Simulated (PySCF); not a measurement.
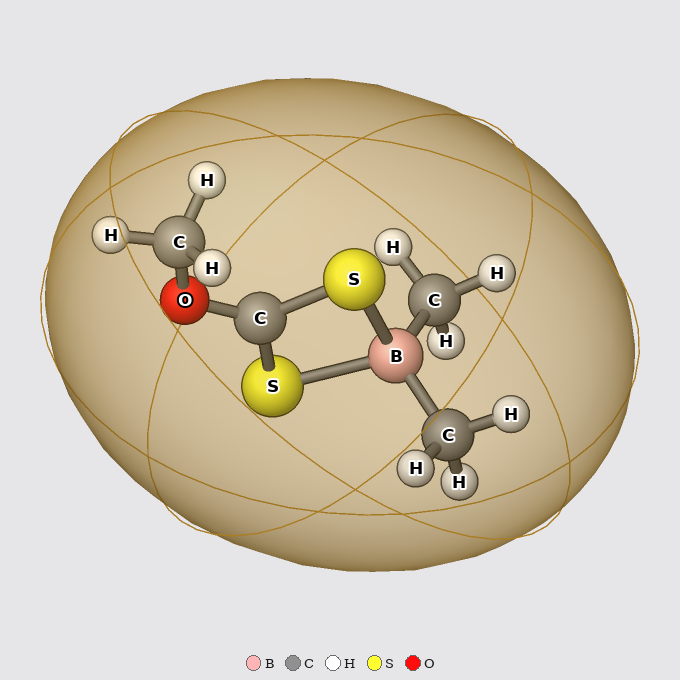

The ellipsoid shows the static dipole polarisability: its half-axes are proportional to the principal values. The computed structure is the end point of a PBE0-D3(BJ)/def2-SVP optimisation. No frequency run is at hand to confirm it as a minimum. Computed with CAM-B3LYP/def2-SVPD (PySCF 2.14.0).

Question. How large and how anisotropic is the polarisability?

Answer. Principal values 86.1, 108.2, 131.7 bohr³; mean 108.7 bohr³ (16.10 Å³); anisotropy 39.5 bohr³, so the longest axis is 1.53 times the shortest.

Time and hardware: the TDDFT CAM-B3LYP/def2-SVPD run behind this took 3 min (wall time) on one thread of Intel Xeon at 2.5 GHz. Shared host.
